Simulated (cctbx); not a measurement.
# Bonding in the diffraction of SrPb₃

SrPb₃ in the cubic space group Pm3̄m, with a = 5.071 Å. Static structure factors of the conventional cell, from a PBE density from GPAW (a 450 eV cutoff and 5 × 5 × 5 k-points), are set against those of free spherical atoms at the same places. The geometry is the one relaxed with PBE. The right panel gives the relative changes of the structure factors for X-rays and for electrons, without the weakest reflections.

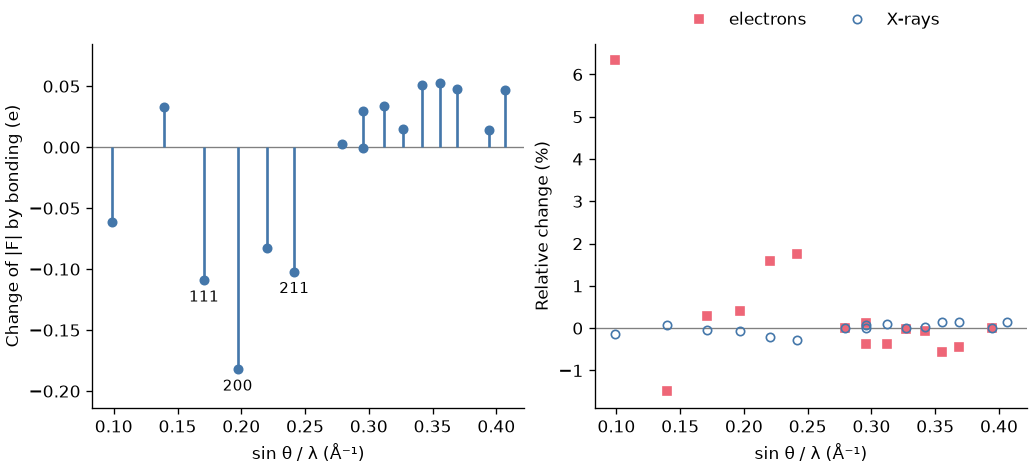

Among the reflections shown the largest change is on 200: |F| goes from 239.30 to 239.12 e, a change of −0.1 %. Past 0.28 Å⁻¹ no reflection shown changes by more than 0.06 e. Bonding rearranges the outer electrons, which are spread out and therefore scatter to small angles alone. Electrons feel the nuclei and the electrons together, and at low angles the two nearly cancel, so the same change of density weighs more: for electrons the structure factor of 100 changes by 6.3 %, for X-rays by −0.1 %.

| reflection | d (Å) | free atoms (e) | crystal (e) | change (e) |
| --- | --- | --- | --- | --- |
| 100 | 5.071 | 43.04 | 42.98 | −0.061 |
| 110 | 3.586 | 41.78 | 41.81 | 0.033 |
| 111 | 2.928 | 246.93 | 246.82 | −0.109 |
| 200 | 2.535 | 239.30 | 239.12 | −0.182 |
| 210 | 2.268 | 38.74 | 38.66 | −0.083 |
| 211 | 2.070 | 37.96 | 37.85 | −0.102 |
| 220 | 1.793 | 216.54 | 216.54 | 0.003 |
| 221 | 1.690 | 35.97 | 36.00 | 0.030 |

The structure is taken as given: this run doesn't tell whether it is the form that the compound takes at room conditions.

Unless a measurement is named, the values are calculated.

Wall times in the study that this comes from, which may hold more runs than are used here (SrPb3), on shared hosts:

| program | run | level | atoms | k-mesh | cutoff | hardware | wall time |
| --- | --- | --- | --- | --- | --- | --- | --- |
| GPAW | SCF and density | PBE | 4 | 5×5×5 | 450 eV | 4 MPI ranks of Arm Neoverse N1 | 19 s |
| cctbx | structure factors | – | – | – | – | 1 thread of Arm Neoverse N1 | 0.51 s |

Each time is that of one step. Some steps read the files of earlier runs, which need not all be listed here.
